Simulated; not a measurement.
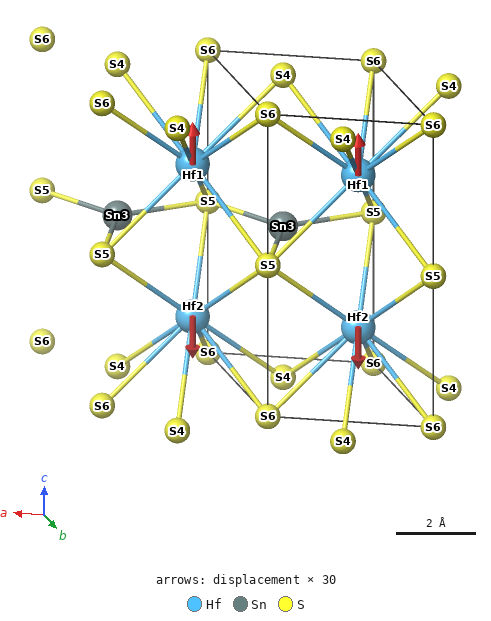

A relaxation of solid Hf$_{2}$SnS$_{3}$ (a generated structure, set up in P-6m2) (coarse preliminary run). The starting structure is drawn; red arrows show the displacements (the part carried along by the change of the cell is left out), magnified 30 times.

Style: ball-and-stick. Shown: the cell of the calculation, repeated 2 × 1 × 1 with one cell outlined, from a free direction.

Computed with DFT PBE, scalar-relativistic, plane waves, PAW. Settings: plane-wave cutoff 420 eV; k-point mesh 6 × 6 × 2; occupations gaussian; smearing width 0.1 eV; no spin polarisation; cell and atoms relaxed; force threshold 0.04 eV/Å; at most 70 steps.

Which element moves most?

Answer. Hafnium: up to 0.039 Å, against 0.000 Å for sulfur.

What did the optimiser do to the structure, and how much energy did it gain?

Answer. The largest moves relative to the cell, 0.039 Å, are those of Hf1 and Hf2. Hf2 goes along −c. S and Sn stay in place. Cell: a = b 4.285 → 4.609 Å (+7.6 %), c 8.459 → 6.243 Å (−26.2 %). Volume −14.6 %. Among the contacts that change: Hf1–Hf2 4.196 → 3.018 Å, Sn3–S4 4.230 → 3.121 Å, Hf1–Hf2 (another image) 4.264 → 3.225 Å, Sn3–S5 2.474 → 2.661 Å. Among the angles between lasting bonds that change: Hf1–S6–Hf2 80.6° → 59.1°, Hf1–S6–Hf1 82.7° → 97.8°, Hf1–S6–Hf2 135.2° → 128.4°. The space group stays P-6m2 (No. 187). After 10 accepted moves (12 points after the start) the energy has fallen by 642 meV per atom. Largest force component: 0.88 eV/Å at the start, 0.0021 eV/Å at the end. Pressure: −3.48 GPa at the start and −0.11 GPa at the end. The line search rejected the trial step at point 5 of the run, counted from 0. At 1 point the geometry stayed and the basis and grid were re-selected for the new cell (energy shift of 0.2 meV per atom at most each time). Cost: 2.8 min on 1 thread of Arm Neoverse V1 (shared host), peak memory 0.47 GiB.

Limits of the set-up: the k-point mesh may be coarse for a cell with partly filled bands.
